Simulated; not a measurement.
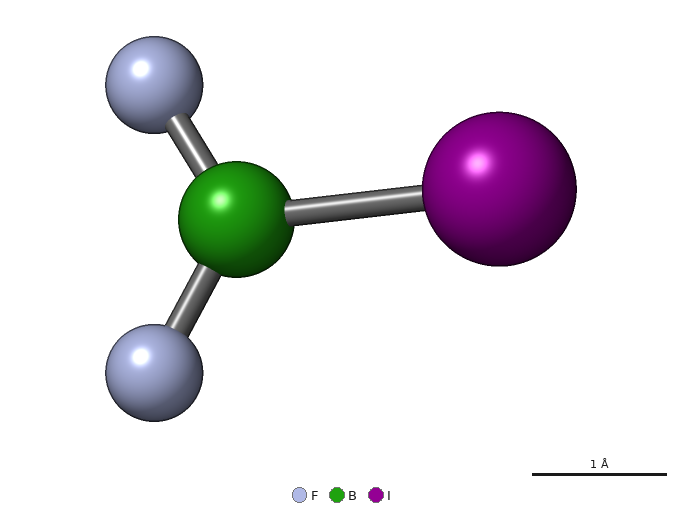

Starting geometry of the run.

Input file:

```yaml
crystal:
  periodic: [false, false, false]
  atoms:
    - {symbol: F, position_ang: [0.293025, -1.393785, 0.188164]}
    - {symbol: B, position_ang: [-0.097327, -0.148023, 0.091297]}
    - {symbol: F, position_ang: [-1.231547, 0.208405, 0.639191]}
    - {symbol: I, position_ang: [1.091349, 1.273103, -0.938952]}
basis:
  gaussian: {orbitals: def2-SVP}
hamiltonian: {xc: {name: r2SCAN}}
md: {timestep: 1 fs, n_steps: 20, ensemble: nvt_nose_hoover, temperature: 1000, initial_velocities: maxwell_boltzmann, seed: 450}
```

It was started with:

```sh
dft run in.yaml --threads 2 --pin off --events-out ev --progress --plain --max-ram 32768MiB --backend cpu
```

Result (its end):

```
mean field -14210.22184142 eV, -522.2160206381 hartree, gradient 8.1e-5 eV, S^2 0.000000; 0 other end points of the search recorded, 0 dependent functions left out
the calculation of the forces begins
reference -14210.22184835 eV, -522.2160208927 hartree; 24, 24 occupied and 44, 44 virtual orbitals, 766 factors
766 factors; their error is unknown
mean field -14210.22184142 eV, -522.2160206381 hartree, gradient 8.1e-5 eV, S^2 0.000000; 1 other end points of the search recorded, 0 dependent functions left out
the calculation of the forces begins
reference -14210.22184835 eV, -522.2160208927 hartree; 24, 24 occupied and 44, 44 virtual orbitals, 766 factors
md step    20: t =    20.00 fs  T =   257.3 K  F+E_penalty+E_count = -14210.22184142 eV  E_kin = 0.066505 eV  conserved = -14210.15618206 eV  (25 SCF iters)
Total energy: -14210.22184835 eV, -522.2160208927 hartree
Atom 0 at     0.327009    -1.412209     0.145333 Å, force    -0.141402    -0.485143     0.707513 eV/Å
Atom 1 at    -0.029503    -0.166516     0.204033 Å, force    -1.606972     1.535993    -1.138004 eV/Å
Atom 2 at    -1.246992     0.275112     0.596322 Å, force     1.472376    -1.100520     0.197333 eV/Å
Atom 3 at     1.082796     1.267450    -0.935725 Å, force     0.275998     0.049670     0.233157 eV/Å
Dipole moment:     0.042198    -0.055792     0.079693 e Å
```

The calculation finished and met its thresholds.

The run behind this (4 atoms in its input) took 2.4 min on 2 threads (processor not recorded). The program was a development build.
